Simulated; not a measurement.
# Simulated STM of Ta(211)

Wanted: filled- and empty-state images of Ta(211).

Main program and level: unnamed code; plane-wave DFT, PBE, built-in PAW, in the first sound run; inputs show where later runs differ.

## 1. The structure

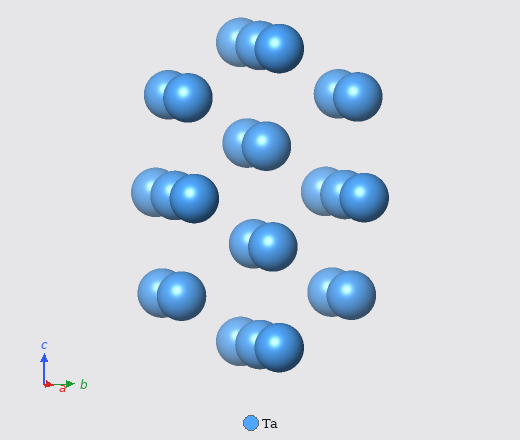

The cell as given, from the side, with the c axis up (tantalum blue). 2×1×1 cells are drawn. Some periodic images of atoms are drawn too.

The cell holds 7 atoms: 7 Ta. Its edges and angles: a = 2.867 Å, b = 4.681 Å, c = 25.108 Å, α = 90.0°, β = 90.0°, γ = 90.0°. Vacuum lies along c.

## 2. Relaxation

The structure is relaxed first, because levels and dipoles at a surface follow the positions of the outer atoms.

File input.yaml:

```yaml
crystal:
  lattice:
    - [2.86654409, 0.0, 0.0]
    - [0.0, 4.68104689, 0.0]
    - [0.0, 0.0, 25.1078110486]
  atoms:
    - { symbol: Ta, position: [0.0, 0.5, 0.3385400656] }
    - { symbol: Ta, position: [0.33333333, 0.0, 0.3923600437] }
    - { symbol: Ta, position: [0.66666667, 0.5, 0.4461800219] }
    - { symbol: Ta, position: [0.0, 0.0, 0.5] }
    - { symbol: Ta, position: [0.33333333, 0.5, 0.5538199781] }
    - { symbol: Ta, position: [0.66666667, 0.0, 0.6076399563] }
    - { symbol: Ta, position: [0.0, 0.5, 0.6614599344] }
kpoints:
  mp_grid: { grid: [10, 6, 1] }
hamiltonian:
  xc: pbe
scf:
  occupations: { method: fermi_dirac, width: 0.1 }
  convergence: { dr2_threshold: 1.0e-08 }
efield:
  axis: 3
  dipole_correction: true
  ramp_position: 0.97
  ramp_width: 0.06
relax:
  f_tol: 0.015
  max_steps: 90
  constraints: [{ sites: [0, 1] }]
output:
  write_potential: true
  write_density: true
  volumetric_format: npy
```

On the command line:

```console
> dft run input.yaml --threads 2 --pin off --max-ram 3072MiB --backend cpu --events-out ev --progress --plain --runs-dir out
```

Numbers of over 12 decimals in the logs are rounded to 6 here.

What it wrote:

```text
Engine: dft, aarch64-unknown-linux-gnu
Pseudopotentials: kind: paw
Pseudopotential: Ta, paw, valence charge 13, recommended cutoff 420 eV (normal), Ta.paw
Functional definition: PBE
  parameter kappa = 0.804
  parameter beta = 0.066725
  exchange = pbe_x(kappa = kappa, mu = beta*pi^2/3)
  correlation = pbe_c(beta = beta)
Crystal: 7 atoms, lattice volume = 336.907 Å³
Basis set: ecut = 420 eV, 6589 PW (Γ), exchange–correlation on 40×64×360 points (8 copies of the dense FFT grid, shifted against one another)
Bands: 55, of which v1, the nominal top of the filled ones, is band 46 counted from 1 (45 counted from 0)
Symmetry: 2 space group operations
k-points: 24 of 60 (time reversal used)
Non-local potential: Ta, projectors of the file, l = 0: 3, l = 1: 2, l = 2: 2, l = 3: 1
PAW form: soft (Blöchl's): semilocal exchange-correlation on the pseudo side does not see the compensation charge
PAW one-centre angular grid: Ta, 590 points (default); XC on 64 Gauss nodes
Initial density: superposition of atomic densities (neutral atoms: chi_scale 0, normalization atom), corrected by the library's trained network
Initial wavefunctions: pseudopotential atomic-orbital guess
Functional: x = pbe(κ = 0.804, μ = 0.219515), c = pbe(β = 0.066725)
SCF iter   1: F=—  HF=-69521.172008 eV  |F-HF|=—  |Δ(HF+E_count)|=         —  Δρ=5.13e-3  dr2=1.65e0  ethr=1.77e-3  p=0.000 e·Å  D=4.60e-14 V/Å  ΔV_dip=-0.00 eV  dr2_dipole=1.18e-6  V_vac-E_F(+/−)=4.25/4.25 eV  ⟨swp⟩=10.7  Hψ=6618  notcnv=0
efield: sawtooth ramp at fractional position 0.9700 (set: `efield.ramp_position`, or a place that a band, a saddle search or an elastic batch's reference lends), width 0.0600; the density the first Hamiltonian is built on has a dipole p = 0.000 e·Å; the dipole correction subtracts the counter field D = 4.60e-14 V/Å, which shifts the + side's vacuum level by -0.00 eV against the − side's; the planar-averaged density in the ramp window peaks in size at 3.1e-5 e/Å³
preconditioner: auto → LDOS  [metal: Δε(μ)=0.029 eV  Ē_g=3.533 eV  σ=0.100 eV  W_gap=0.07  n_scr=44 (ndim 8)  ℏωp=12.0 eV  f_vac=0.531  D(μ)=10.14/eV (n_scr^D=62)  β→1.0]
SCF iter   2: F=—  HF=-69521.109376 eV  |F-HF|=—  |Δ(HF+E_count)|=   6.26e-2  Δρ=1.97e-3  dr2=4.23e-2  ethr=1.77e-3  p=0.000 e·Å  D=2.36e-5 V/Å  ΔV_dip=-0.00 eV  dr2_dipole=2.77e-6  V_vac-E_F(+/−)=3.81/3.81 eV  ⟨swp⟩=3.2  Hψ=1733  notcnv=0
SCF iter   3: F=—  HF=-69521.112567 eV  |F-HF|=—  |Δ(HF+E_count)|=   3.19e-3  Δρ=4.60e-4  dr2=7.42e-3  ethr=4.65e-5  p=0.000 e·Å  D=4.74e-6 V/Å  ΔV_dip=-0.00 eV  dr2_dipole=2.22e-8  V_vac-E_F(+/−)=3.83/3.83 eV  ⟨swp⟩=2.0  Hψ=1777  notcnv=0
SCF iter   4: F=—  HF=-69521.112670 eV  |F-HF|=—  |Δ(HF+E_count)|=   1.04e-4  Δρ=1.89e-4  dr2=2.38e-4  ethr=8.15e-6  p=0.000 e·Å  D=2.06e-6 V/Å  ΔV_dip=-0.00 eV  dr2_dipole=6.30e-11  V_vac-E_F(+/−)=3.78/3.78 eV  ⟨swp⟩=2.0  Hψ=1627  notcnv=0
SCF iter   5: F=—  HF=-69521.112744 eV  |F-HF|=—  |Δ(HF+E_count)|=   7.34e-5  Δρ=7.47e-5  dr2=4.52e-5  ethr=2.62e-7  p=0.000 e·Å  D=6.82e-7 V/Å  ΔV_dip=-0.00 eV  dr2_dipole=5.17e-11  V_vac-E_F(+/−)=3.77/3.77 eV  ⟨swp⟩=3.3  Hψ=2672  notcnv=0
SCF iter   6: F=—  HF=-69521.112828 eV  |F-HF|=—  |Δ(HF+E_count)|=   8.47e-5  Δρ=3.16e-5  dr2=5.82e-6  ethr=4.97e-8  p=0.000 e·Å  D=3.17e-7 V/Å  ΔV_dip=-0.00 eV  dr2_dipole=4.46e-11  V_vac-E_F(+/−)=3.76/3.76 eV  ⟨swp⟩=2.2  Hψ=2127  notcnv=0
SCF iter   7: F=—  HF=-69521.112816 eV  |F-HF|=—  |Δ(HF+E_count)|=   1.22e-5  Δρ=7.44e-6  dr2=3.95e-7  ethr=6.39e-9  p=0.000 e·Å  D=3.77e-8 V/Å  ΔV_dip=-0.00 eV  dr2_dipole=4.49e-12  V_vac-E_F(+/−)=3.76/3.76 eV  ⟨swp⟩=2.2  Hψ=2159  notcnv=0
SCF iter   8: F=—  HF=-69521.112817 eV  |F-HF|=—  |Δ(HF+E_count)|=   3.37e-7  Δρ=2.46e-6  dr2=1.56e-8  ethr=4.34e-10  p=-0.000 e·Å  D=-3.19e-9 V/Å  ΔV_dip=0.00 eV  dr2_dipole=1.58e-12  V_vac-E_F(+/−)=3.76/3.76 eV  ⟨swp⟩=2.5  Hψ=1851  notcnv=0
SCF iter   9: F=-69521.112817 eV  HF=-69521.112817 eV  |F-HF|=2.85e-9  |Δ(HF+E_count)|=   5.92e-8  Δρ=7.33e-7  dr2=2.69e-9  ethr=1.10e-11  p=-0.000 e·Å  D=-1.61e-9 V/Å  ΔV_dip=0.00 eV  dr2_dipole=3.39e-13  V_vac-E_F(+/−)=3.76/3.76 eV  ⟨swp⟩=11.0  Hψ=9969  notcnv=0
SCF 1 converged in 9 iterations: F = -69521.112817 eV  dr2 = 2.69e-9
  greatest PAW one-centre occupation: 0.999 electrons in one spin orbital (limit 2), on the Ta atom at site 5 (counted from 0), in its partial waves of l = 0
relax step   1: F+E_penalty+E_count = -69521.11281665 eV  Δ(F+E_penalty+E_count) = +0.000e0 eV  max|allowed force component| = 1.087e0 eV/Å  Δτ_max = 0.0000 Å  (9 SCF iters, accepted)
Initial density: handed on by an earlier stage of this run
Initial wavefunctions: those handed on with the density
iter 1 solved again at ethr=1.96e-3 eV; its pass at ethr=3.10e-3 eV (dr2=1.78e0 eV) is discarded
SCF iter   1: F=—  HF=-69521.353062 eV  |F-HF|=—  |Δ(HF+E_count)|=         —  Δρ=1.04e-2  dr2=2.13e0  ethr=1.96e-3  p=0.000 e·Å  D=9.97e-8 V/Å  ΔV_dip=-0.00 eV  dr2_dipole=1.30e-1  V_vac-E_F(+/−)=3.78/3.78 eV  ⟨swp⟩=1.0  Hψ=4802  notcnv=0
efield: sawtooth ramp at fractional position 0.9700 (set: `efield.ramp_position`, or a place that a band, a saddle search or an elastic batch's reference lends), width 0.0600; the density the first Hamiltonian is built on has a dipole p = 0.000 e·Å; the dipole correction subtracts the counter field D = 9.97e-8 V/Å, which shifts the + side's vacuum level by -0.00 eV against the − side's; the planar-averaged density in the ramp window peaks in size at 3.4e-6 e/Å³
preconditioner: auto → LDOS  [metal: Δε(μ)=0.011 eV  Ē_g=3.569 eV  σ=0.100 eV  W_gap=0.03  n_scr=44 (ndim 8)  ℏωp=12.0 eV  f_vac=0.541  D(μ)=11.23/eV (n_scr^D=70)  β→1.0]
SCF iter   2: F=—  HF=-69521.252224 eV  |F-HF|=—  |Δ(HF+E_count)|=   1.01e-1  Δρ=5.73e-3  dr2=3.22e-1  ethr=1.96e-3  p=-0.001 e·Å  D=-7.10e-4 V/Å  ΔV_dip=0.02 eV  dr2_dipole=2.93e-3  V_vac-E_F(+/−)=3.81/3.79 eV  ⟨swp⟩=3.2  Hψ=2099  notcnv=0
SCF iter   3: F=—  HF=-69521.214250 eV  |F-HF|=—  |Δ(HF+E_count)|=   3.80e-2  Δρ=2.30e-3  dr2=5.75e-2  ethr=3.53e-4  p=-0.009 e·Å  D=-5.07e-3 V/Å  ΔV_dip=0.13 eV  dr2_dipole=1.40e-8  V_vac-E_F(+/−)=3.93/3.80 eV  ⟨swp⟩=2.8  Hψ=2630  notcnv=0  defer=1
SCF iter   4: F=—  HF=-69521.204887 eV  |F-HF|=—  |Δ(HF+E_count)|=   9.36e-3  Δρ=5.83e-4  dr2=5.87e-3  ethr=6.32e-5  p=-0.012 e·Å  D=-6.23e-3 V/Å  ΔV_dip=0.16 eV  dr2_dipole=4.91e-4  V_vac-E_F(+/−)=3.95/3.79 eV  ⟨swp⟩=2.0  Hψ=1915  notcnv=0  defer=1
[...]
SCF iter   8: F=—  HF=-69521.253427 eV  |F-HF|=—  |Δ(HF+E_count)|=   1.22e-5  Δρ=6.40e-6  dr2=8.83e-7  ethr=6.78e-9  p=-0.014 e·Å  D=-7.38e-3 V/Å  ΔV_dip=0.19 eV  dr2_dipole=3.76e-7  V_vac-E_F(+/−)=3.96/3.77 eV  ⟨swp⟩=2.0  Hψ=2005  notcnv=0  defer=1
SCF iter   9: F=—  HF=-69521.253427 eV  |F-HF|=—  |Δ(HF+E_count)|=   1.76e-7  Δρ=1.95e-6  dr2=5.79e-8  ethr=9.70e-10  p=-0.014 e·Å  D=-7.40e-3 V/Å  ΔV_dip=0.19 eV  dr2_dipole=6.22e-9  V_vac-E_F(+/−)=3.96/3.77 eV  ⟨swp⟩=2.0  Hψ=1622  notcnv=0  defer=1
SCF iter  10: F=-69521.253427 eV  HF=-69521.253427 eV  |F-HF|=9.60e-10  |Δ(HF+E_count)|=   3.64e-8  Δρ=7.71e-7  dr2=6.01e-9  ethr=1.10e-11  p=-0.014 e·Å  D=-7.41e-3 V/Å  ΔV_dip=0.19 eV  dr2_dipole=1.70e-9  V_vac-E_F(+/−)=3.96/3.77 eV  ⟨swp⟩=11.1  Hψ=10371  notcnv=0
SCF 3 converged in 10 iterations: F = -69521.253427 eV  dr2 = 6.01e-9
relax step   3: F+E_penalty+E_count = -69521.25342690 eV  Δ(F+E_penalty+E_count) = -4.856e-2 eV  max|allowed force component| = 2.913e-1 eV/Å  Δτ_max = 0.1687 Å  (10 SCF iters, accepted)
[...]
relax step   4: F+E_penalty+E_count = -69521.26936277 eV  Δ(F+E_penalty+E_count) = -1.594e-2 eV  max|allowed force component| = 6.520e-2 eV/Å  Δτ_max = 0.0918 Å  (10 SCF iters, accepted)
SCF iter   1: F=—  HF=-69521.269754 eV  |F-HF|=—  |Δ(HF+E_count)|=         —  Δρ=1.10e-3  dr2=2.22e-2  ethr=1.79e-3  p=-0.014 e·Å  D=-7.67e-3 V/Å  ΔV_dip=0.19 eV  dr2_dipole=6.91e-3  V_vac-E_F(+/−)=3.96/3.77 eV  ⟨swp⟩=2.6  Hψ=1913  notcnv=0  defer=1
efield: sawtooth ramp at fractional position 0.9700 (set: `efield.ramp_position`, or a place that a band, a saddle search or an elastic batch's reference lends), width 0.0600; the density the first Hamiltonian is built on has a dipole p = -0.014 e·Å; the dipole correction subtracts the counter field D = -7.67e-3 V/Å, which shifts the + side's vacuum level by +0.19 eV against the − side's; the planar-averaged density in the ramp window peaks in size at 3.9e-6 e/Å³
preconditioner: auto → LDOS  [metal: Δε(μ)=0.005 eV  Ē_g=3.561 eV  σ=0.100 eV  W_gap=0.01  n_scr=44 (ndim 8)  ℏωp=12.0 eV  f_vac=0.540  D(μ)=11.31/eV (n_scr^D=70)  β→1.0]
SCF iter   2: F=—  HF=-69521.270224 eV  |F-HF|=—  |Δ(HF+E_count)|=   4.70e-4  Δρ=2.67e-4  dr2=4.64e-4  ethr=2.44e-5  p=-0.014 e·Å  D=-7.61e-3 V/Å  ΔV_dip=0.19 eV  dr2_dipole=2.66e-5  V_vac-E_F(+/−)=3.96/3.77 eV  ⟨swp⟩=2.0  Hψ=1717  notcnv=0  defer=1
SCF iter   3: F=—  HF=-69521.270239 eV  |F-HF|=—  |Δ(HF+E_count)|=   1.52e-5  Δρ=1.34e-4  dr2=1.28e-4  ethr=5.10e-7  p=-0.015 e·Å  D=-7.94e-3 V/Å  ΔV_dip=0.20 eV  dr2_dipole=1.17e-6  V_vac-E_F(+/−)=3.97/3.77 eV  ⟨swp⟩=3.0  Hψ=2694  notcnv=0  defer=1
SCF iter   4: F=—  HF=-69521.270220 eV  |F-HF|=—  |Δ(HF+E_count)|=   1.94e-5  Δρ=3.42e-5  dr2=1.24e-5  ethr=1.41e-7  p=-0.015 e·Å  D=-8.01e-3 V/Å  ΔV_dip=0.20 eV  dr2_dipole=2.91e-7  V_vac-E_F(+/−)=3.97/3.77 eV  ⟨swp⟩=2.0  Hψ=2205  notcnv=0  defer=1
SCF iter   5: F=—  HF=-69521.270297 eV  |F-HF|=—  |Δ(HF+E_count)|=   7.77e-5  Δρ=1.22e-5  dr2=1.47e-6  ethr=1.37e-8  p=-0.015 e·Å  D=-8.15e-3 V/Å  ΔV_dip=0.20 eV  dr2_dipole=3.44e-8  V_vac-E_F(+/−)=3.97/3.77 eV  ⟨swp⟩=2.0  Hψ=1789  notcnv=0  defer=1
SCF iter   6: F=—  HF=-69521.270287 eV  |F-HF|=—  |Δ(HF+E_count)|=   1.04e-5  Δρ=4.17e-6  dr2=1.61e-7  ethr=1.62e-9  p=-0.015 e·Å  D=-8.18e-3 V/Å  ΔV_dip=0.21 eV  dr2_dipole=2.92e-9  V_vac-E_F(+/−)=3.98/3.77 eV  ⟨swp⟩=2.6  Hψ=2530  notcnv=0  defer=1
SCF iter   7: F=—  HF=-69521.270287 eV  |F-HF|=—  |Δ(HF+E_count)|=   1.05e-7  Δρ=1.50e-6  dr2=2.63e-8  ethr=1.76e-10  p=-0.015 e·Å  D=-8.21e-3 V/Å  ΔV_dip=0.21 eV  dr2_dipole=1.67e-9  V_vac-E_F(+/−)=3.98/3.77 eV  ⟨swp⟩=2.1  Hψ=2208  notcnv=0  defer=1
SCF iter   8: F=-69521.270287 eV  HF=-69521.270287 eV  |F-HF|=2.04e-9  |Δ(HF+E_count)|=   1.40e-8  Δρ=4.57e-7  dr2=1.51e-9  ethr=1.10e-11  p=-0.015 e·Å  D=-8.22e-3 V/Å  ΔV_dip=0.21 eV  dr2_dipole=1.75e-10  V_vac-E_F(+/−)=3.98/3.77 eV  ⟨swp⟩=10.8  Hψ=9966  notcnv=0
SCF 5 converged in 8 iterations: F = -69521.270287 eV  dr2 = 1.51e-9
relax step   5: F+E_penalty+E_count = -69521.27028719 eV  Δ(F+E_penalty+E_count) = -9.244e-4 eV  max|allowed force component| = 1.091e-2 eV/Å  Δτ_max = 0.0272 Å  (8 SCF iters, accepted)
NSCF: frozen V_eff on 24 k-points
the band table was solved once a step of the walk had ended and its energy, with any forces and stress, was formed, with the checks that follow a solve (6551 applications of the Hamiltonian). They found nothing against the state; the energy, forces and stress were not computed again (output.eigenvalues in the input reference)
WARN: The output density's exchange-correlation potential varies sharply where the density is thin. Do not read a vacuum level from v_tot or v_xc, or from such a field of the output density. On a cell that repeats whose density bears no net charge and no dipole along the vacuum's axis use v_es (v_loc + v_h of the components); under efield.dipole_correction with no amplitude use v_es + v_field, which holds any externa [...]
SCF converged after 8 iterations
Free energy (F): -69521.270287 eV
Harris-Foulkes:  -69521.270287 eV  (|F-HF|=2.04e-9)
Internal energy: -69520.908773 eV  (E = F + TS)
E sigma→0 (E₀):  -69521.089530 eV
Entropy (-TS):   -0.361514 eV (-51.645 meV/atom)
Fermi energy:    4.711667 eV
Dipole field:    D = -0.008206 V/Å  (p = -0.015278 e·Å, saw-weighted, corrected)
Work function:   Φ+ = 3.9765 eV   Φ− = 3.7704 eV
Levels:          The Fermi level and band energies are counted from a zero that moves with the ramp; work functions are not
--- Per-component energies (eV) ---
  E_band       = -2004.852727
  E_kinetic    = 2552.240132
  E_local      = -96447.151038  (includes V_loc(G=0)·N_el)
  E_nonlocal   = 105.195100
  E_hartree    = 46996.825583
  E_xc         = -1522.679899
  E_vxc        = -1419.586356  (∫ρ·V_xc dr)
  E_paw        = -58775.521146  (= ΣΔE_a)
  E_vpaw       = -789.160606  (= ΣTr[D̂ρ^β])
  E_aug_tail   = 0.000999  (compensation charges beyond the density's cutoff)
  E_efield     = 0.000063  (sawtooth field / dipole correction)
  E_vefield    = -0.045012  (∫n·V_field dr)
  E_ewald      = 37570.181433
  E_smearing   = -0.361514  (= −TS)
  E_closure    = -0.000000  (closes the sum)
  Σ components = -69521.270287   (vs F -69521.270287, Δ=0.00e0)
--- Forces (eV/Å), atoms counted from 1 ---
  atom   1  Ta    -0.16279627     0.00000000     0.79695399
  atom   2  Ta     0.16522801     0.00000000    -0.79893186
  atom   3  Ta     0.00057155     0.00000000    -0.00063777
  atom   4  Ta    -0.00084052     0.00000000     0.00273235
  atom   5  Ta    -0.00032327     0.00000000     0.00156341
  atom   6  Ta    -0.01091302     0.00000000    -0.00040817
  atom   7  Ta     0.00907381     0.00000000    -0.00129989
  max |Σ_I F_I| component: 2.79e-5 eV/Å
--- Band table (eV; the first three rows and the last of 24) ---
  k-point 0: bands = [... 42 lower, 4.1273, 4.5713, 4.5904, 4.9067, 5.0507, 5.0715, 5.2347, 5.3366, ... 5 higher]
  k-point 1: bands = [... 42 lower, 4.3435, 4.4358, 4.6402, 4.8947, 4.9941, 5.1242, 5.3175, 5.6423, ... 5 higher]
  k-point 2: bands = [... 42 lower, 4.2538, 4.5233, 4.6836, 4.7480, 4.8329, 5.1640, 5.2304, 5.9332, ... 5 higher]
  k-point 23: bands = [... 42 lower, 4.4473, 4.6831, 4.7377, 4.8755, 5.5325, 5.9002, 6.0722, 6.3311, ... 5 higher]
--- Relaxed structure (5 steps of the walk, 5 accepted, 0 SCFs on fresh bases) ---
  F+E_penalty+E_count = -69521.27028719 eV   max|allowed force component| = 1.091e-2 eV/Å
  atoms:
    - { symbol: Ta, position: [0.0, 0.5, 0.338540] }
    - { symbol: Ta, position: [0.33333333, 0.0, 0.392360] }
    - { symbol: Ta, position: [0.668907, 0.5, 0.442113] }
    - { symbol: Ta, position: [-0.00146096, 0.0, 0.498283] }
    - { symbol: Ta, position: [0.348535, 0.5, 0.551555] }
    - { symbol: Ta, position: [0.657415, 0.0, 0.607080] }
    - { symbol: Ta, position: [0.059651, 0.5, 0.653216] }
```

Run time: 3.2 min. Hardware: 2 threads of Arm Neoverse N1, shared host; peak memory 0.68 GiB; 6.4 min of CPU time.

Step by step:

```tsv
step	energy less that of the first step (eV)	largest force component (eV/Å)
1	0.0000	1.0865
2	-0.0920	0.8358
3	-0.1406	0.2913
4	-0.1565	0.0652
5	-0.1575	0.0109
```

Forces are held to the 2 operations that the run works with; a distortion that breaks them can't arise in this run.

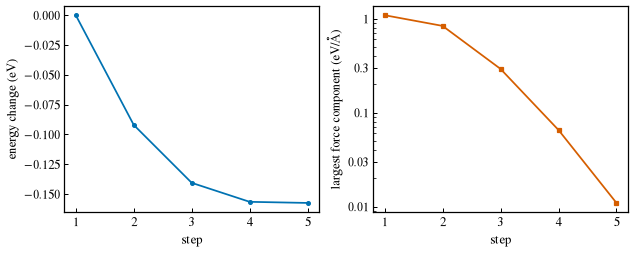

Energy and largest force along the relaxation.

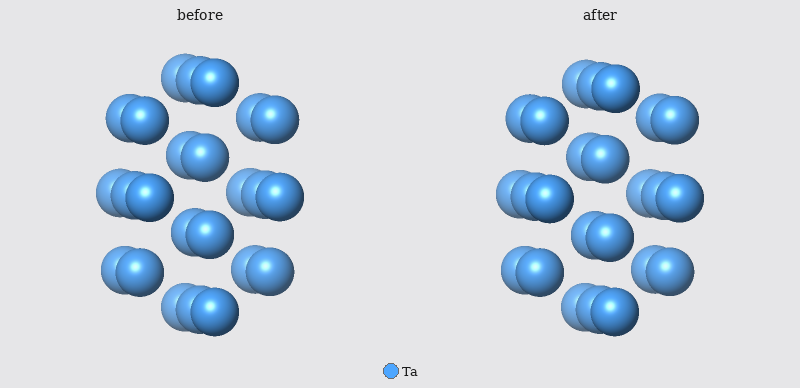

Before and after, at one scale.

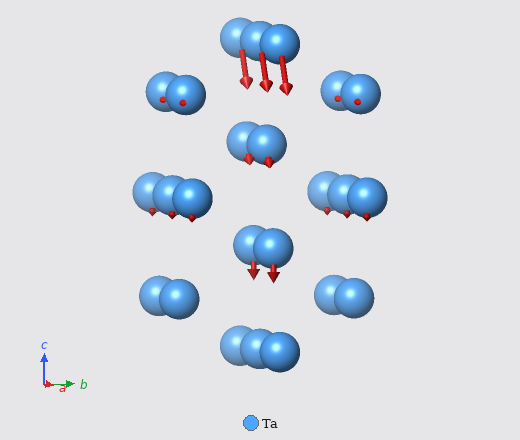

Displacements in the relaxation, exaggerated; the longest in the cell stands for 0.27 Å. 2×1×1 cells are drawn. Some periodic images of atoms are drawn too.

The atoms that moved most (Å):

```tsv
atom	dx	dy	dz	length
Ta7	0.171	0.000	-0.207	0.268
Ta3	0.006	0.000	-0.102	0.102
Ta5	0.044	0.000	-0.057	0.072
Ta4	-0.004	0.000	-0.043	0.043
Ta6	-0.027	0.000	-0.014	0.030
```

The relaxed structure:

```cif
data_structure
_symmetry_space_group_name_H-M 'P 1'
_symmetry_Int_Tables_number 1
_cell_length_a 2.8665
_cell_length_b 4.6810
_cell_length_c 25.1078
_cell_angle_alpha 90.000
_cell_angle_beta 90.000
_cell_angle_gamma 90.000
_cell_volume 336.91
loop_
_atom_site_label
_atom_site_type_symbol
_atom_site_fract_x
_atom_site_fract_y
_atom_site_fract_z
_atom_site_occupancy
Ta1 Ta 0.00000 0.50000 0.33854 1
Ta2 Ta 0.33333 0.00000 0.39236 1
Ta3 Ta 0.66891 0.50000 0.44211 1
Ta4 Ta 0.99854 0.00000 0.49828 1
Ta5 Ta 0.34853 0.50000 0.55155 1
Ta6 Ta 0.65741 0.00000 0.60708 1
Ta7 Ta 0.05965 0.50000 0.65322 1
```

Numbers from this step:

| Item | Value |
| --- | --- |
| energy at zero smearing | -69521.0895 eV |
| work function, upper face | 3.976 eV |
| work function, lower face | 3.770 eV |
| dipole along the normal | -0.01528 e·Å |
| step between the vacuum levels | 0.2060 eV |

The relaxation took 5 steps and lowered the energy by 0.16 eV; the largest force on the free atoms ends at 0.011 eV/Å.

The work function of the upper face is 3.98 eV.

(Continued in part 2 of 3.)

[Logs are printed without paths, hosts, clocks, repeated set-up lines and the standing remarks that a program may print on its own settings, such as how far it seeks lower states.]

[Hosts, paths, dates, database ids (printed as entryN), source tags and the programs' standing remarks are cut or masked in the printed files.]
